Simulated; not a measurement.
Input

```
crystal:
  periodic: [false, false, false]
  atoms:
    - {symbol: Si, position_ang: [-1.350225, -0.283979, -1.250762]}
    - {symbol: C, position_ang: [1.361675, -0.302822, 1.645563]}
    - {symbol: H, position_ang: [-2.237007, -0.213267, -2.431487]}
    - {symbol: H, position_ang: [-0.682238, -1.593603, -1.100553]}
    - {symbol: N, position_ang: [-0.161081, 0.921607, -1.399316]}
    - {symbol: H, position_ang: [0.283100, -0.215853, 1.775659]}
    - {symbol: Cl, position_ang: [-2.594239, -0.100051, 0.398290]}
    - {symbol: H, position_ang: [1.580115, -0.906498, 0.763854]}
    - {symbol: H, position_ang: [1.799987, 0.689793, 1.534207]}
    - {symbol: H, position_ang: [1.794350, -0.785445, 2.521220]}
    - {symbol: H, position_ang: [0.619406, 0.939134, -0.761946]}
    - {symbol: H, position_ang: [-0.413742, 1.850987, -1.694631]}
basis:
  gaussian: {orbitals: def2-TZVPP}
hamiltonian: {xc: pbe0, dispersion: d4}
output: {orbitals: {seedname: orbitals}}
```

Launched as:

```sh
dft run in.yaml --threads 4 --pin off --events-out ev --progress --plain --max-ram 9574MiB
```

The product side of a reaction path; geometry: PBE0-D4/def2-TZVP.

The calculation used an electronic-structure code, RKS PBE0-D4/def2-TZVPP.

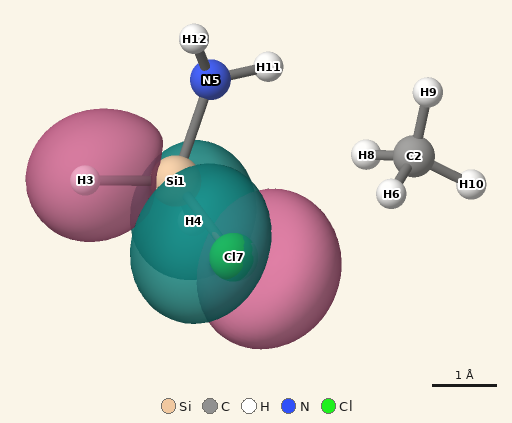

ClH4NSi···CH4. The HOMO−1 at ±0.08 Å⁻³ᐟ² (teal and pink are the two phases), seen at a tilt.

Where does this orbital lie, and at what energy?

Answer. By Hirshfeld shares it lies mainly on Cl7 (about 65 %), Si1 (about 15 %), H3 (about 10 %) and H4 (about 10 %). Its energy is −8.68 eV.

The PBE0-D4/def2-TZVPP run behind this (12 atoms in its input) took 2.6 s of wall time on 4 threads of Intel Xeon Platinum 8488C. The host was shared, so the time is rough. The program was a development build.
